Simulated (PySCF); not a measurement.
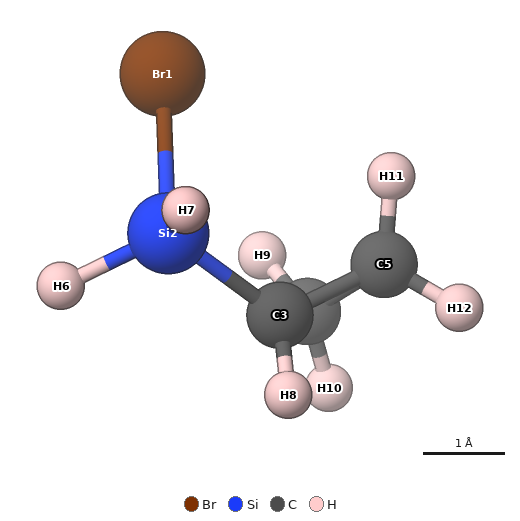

**Figure 1.** The input geometry of run A (ball-and-stick view, seen at a tilt; atoms are numbered from 1 in the order of the input).

**C₃H₇BrSi: one change and its effect**

System: C₃H₇BrSi, SMILES Br[SiH2]C1CC1.
Method of run A: TDDFT PBE0/6-31G*, vertical, gas phase, core orbitals frozen in the response (PySCF 2.14.0).

The geometry comes from this level: PBE0-D3(BJ)/def2-SVP. Text and figures count atoms from 1; the logs count them from 0 in places.

Input file, run A:
```
{"job": {"kind": "uv", "xc": "PBE0", "basis": "6-31G*"}, "charge": 0, "multiplicity": 1}
Br     1.660060     1.827693     2.180932
Si     1.500273     0.895938     0.150707
C     -0.293364     0.585948    -0.219198
C     -1.267659     0.164591     0.853963
C     -1.379537     1.523226     0.249438
H      2.294231    -0.365913     0.182535
H      2.117208     1.843883    -0.821304
H     -0.453230     0.133488    -1.206241
H     -0.901970     0.094019     1.883119
H     -2.012820    -0.589499     0.587372
H     -1.089205     2.379555     0.866136
H     -2.203034     1.723199    -0.440860
```

The first line tells a small driver script what to run in PySCF; the rest is the geometry in Å.

Launched with:
```bash
OMP_NUM_THREADS=1 python <driver script> task.json out
```

Hardware: 1 CPU thread, shared host.

Output (run A):
```
coarse grid: 46592 points
cycle   1  E = -2981.2723620099  dE = -5.862e-01  |g| = 3.335e-01  |ddm| = 3.053e+00
cycle   2  E = -2981.2656982158  dE =  6.664e-03  |g| = 3.714e-01  |ddm| = 7.975e-01
cycle   3  E = -2981.3046714558  dE = -3.897e-02  |g| = 3.438e-02  |ddm| = 4.315e-01
cycle   4  E = -2981.3048932370  dE = -2.218e-04  |g| = 6.791e-03  |ddm| = 4.117e-02
cycle   5  E = -2981.3049042232  dE = -1.099e-05  |g| = 4.779e-03  |ddm| = 1.749e-02
cycle   6  E = -2981.3049101916  dE = -5.968e-06  |g| = 4.650e-04  |ddm| = 6.287e-03
final grid: 96232 points
cycle   7  E = -2981.3049192285  dE = -2.419e-08  |g| = 5.155e-04  |ddm| = 1.338e-03
cycle   8  E = -2981.3049191817  dE =  4.684e-08  |g| = 6.669e-04  |ddm| = 1.051e-03
cycle   9  E = -2981.3049192931  dE = -1.113e-07  |g| = 3.003e-05  |ddm| = 6.188e-04
cycle  10  E = -2981.3049192933  dE = -2.701e-10  |g| = 6.428e-06  |ddm| = 4.948e-05
converged SCF energy = -2981.3049192933

Static polarisability (au): isotropic 65.878, principal 55.672 67.379 74.582

Singlet excitations
state   eV       nm        f      main configurations
  1   6.7065    184.9   0.00631   H->L 0.99
  2   6.7829    182.8   0.00532   H-1->L 0.97
  3   7.3417    168.9   0.00534   H-2->L 0.98
  4   7.4445    166.5   0.02072   H-3->L 0.95
  5   8.2316    150.6   0.00000   H->L+1 0.98
  6   8.3740    148.1   0.01325   H-4->L 0.50, H-1->L+1 0.48
  7   8.6087    144.0   0.11380   H-1->L+1 0.45, H-4->L 0.40
  8   8.7385    141.9   0.00306   H-2->L+1 0.95
  9   8.8633    139.9   0.02281   H-3->L+1 0.86
 10   8.9603    138.4   0.00036   H-1->L+2 0.84

Triplet excitations (Tamm-Dancoff, eV): 6.3006 6.3901 7.1268 7.1810
```

The input of run B differs as follows (lines with − go, lines with + come):
```diff
-"basis": "6-31G*"
+"basis": "def2-TZVP"
```

What does this change do to the results?

The total energy of run B is 239.8 kcal/mol lower, which measures the change of settings and not a stability. The HOMO goes from −8.11 to −8.21 eV. The LUMO goes from 0.05 to −0.01 eV. The dipole moment goes from 2.36 to 2.02 D. The strongest computed line goes from 8.61 to 8.42 eV (the strongest in each run, whichever transition that is). The SCF takes 11 iterations against 10. The basis functions go from 106 to 220.

Output (run B):
```
coarse grid: 46592 points
cycle   1  E = -2981.6551616766  dE = -6.083e-01  |g| = 4.092e-01  |ddm| = 2.579e+00
cycle   2  E = -2981.6466566931  dE =  8.505e-03  |g| = 4.108e-01  |ddm| = 5.702e-01
cycle   3  E = -2981.6857902685  dE = -3.913e-02  |g| = 7.519e-02  |ddm| = 3.281e-01
cycle   4  E = -2981.6870078533  dE = -1.218e-03  |g| = 9.476e-03  |ddm| = 6.028e-02
cycle   5  E = -2981.6870198358  dE = -1.198e-05  |g| = 5.106e-03  |ddm| = 1.106e-02
cycle   6  E = -2981.6870273887  dE = -7.553e-06  |g| = 1.025e-03  |ddm| = 5.035e-03
final grid: 96232 points
cycle   7  E = -2981.6870292440  dE =  8.994e-08  |g| = 1.314e-03  |ddm| = 3.650e-03
cycle   8  E = -2981.6870288735  dE =  3.705e-07  |g| = 1.792e-03  |ddm| = 2.224e-03
cycle   9  E = -2981.6870296320  dE = -7.585e-07  |g| = 8.213e-05  |ddm| = 1.311e-03
cycle  10  E = -2981.6870296334  dE = -1.391e-09  |g| = 1.217e-05  |ddm| = 6.493e-05
cycle  11  E = -2981.6870296334  dE = -2.910e-11  |g| = 3.981e-06  |ddm| = 1.342e-05
converged SCF energy = -2981.6870296334

Static polarisability (au): isotropic 77.765, principal 67.777 79.500 86.016

Singlet excitations
state   eV       nm        f      main configurations
  1   6.7334    184.1   0.01108   H->L 0.98
  2   6.8282    181.6   0.00989   H-1->L 0.97
  3   7.4211    167.1   0.00788   H-2->L 0.97
  4   7.5105    165.1   0.01970   H-3->L 0.94
  5   7.8995    157.0   0.00023   H->L+1 0.94
  6   8.1204    152.7   0.03625   H-1->L+1 0.89
  7   8.3504    148.5   0.00790   H-1->L+2 0.60, H-3->L+2 0.17, H-4->L 0.09
  8   8.4039    147.5   0.00419   H->L+2 0.39, H-2->L+1 0.27, H-2->L+2 0.16
  9   8.4165    147.3   0.04023   H-4->L 0.52, H->L+3 0.20, H-1->L+2 0.12
 10   8.4654    146.5   0.00292   H-1->L+3 0.49, H->L+2 0.18, H-2->L+2 0.15

Triplet excitations (Tamm-Dancoff, eV): 6.3257 6.4430 7.1700 7.2207
```

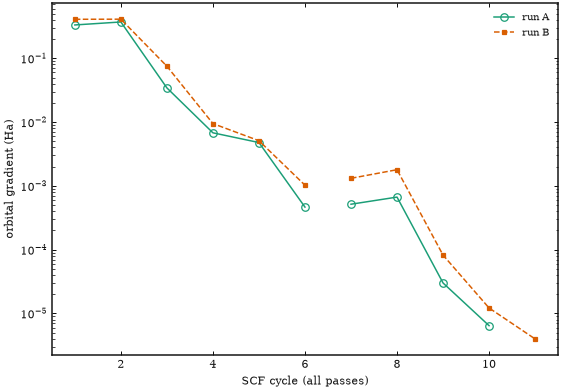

**Figure 2.** Convergence of the two runs: orbital gradient against the SCF cycle. A break in a curve parts two SCF passes (coarse and final grid). Run A takes 10 cycles in all, and run B takes 11.

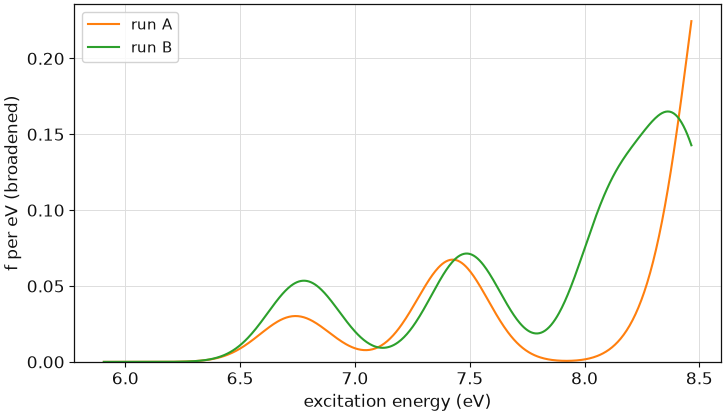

**Figure 3.** Absorption of the two runs from their computed states, each broadened by a Gaussian of 0.35 eV full width; the range ends where the shorter list of states ends.

The two runs side by side:

| quantity | run A | run B |
| --- | --- | --- |
| outcome | converged | converged |
| total energy (hartree) | −2981.304919 | −2981.687030 |
| HOMO (eV) | −8.11 | −8.21 |
| LUMO (eV) | 0.05 | −0.01 |
| dipole moment (D) | 2.36 | 2.02 |
| lowest excitation (eV) | 6.71 | 6.73 |
| SCF iterations | 10 | 11 |
| strongest computed line (eV) | 8.61 | 8.42 |
| basis functions | 106 | 220 |
| wall time (shared host) | 20 s | 61 s |

For both runs: Spin–orbit coupling is left out, which matters for the heavy atoms.

Hardware for the timed runs behind this: one thread of Arm Neoverse N1. The machines were shared with other jobs.
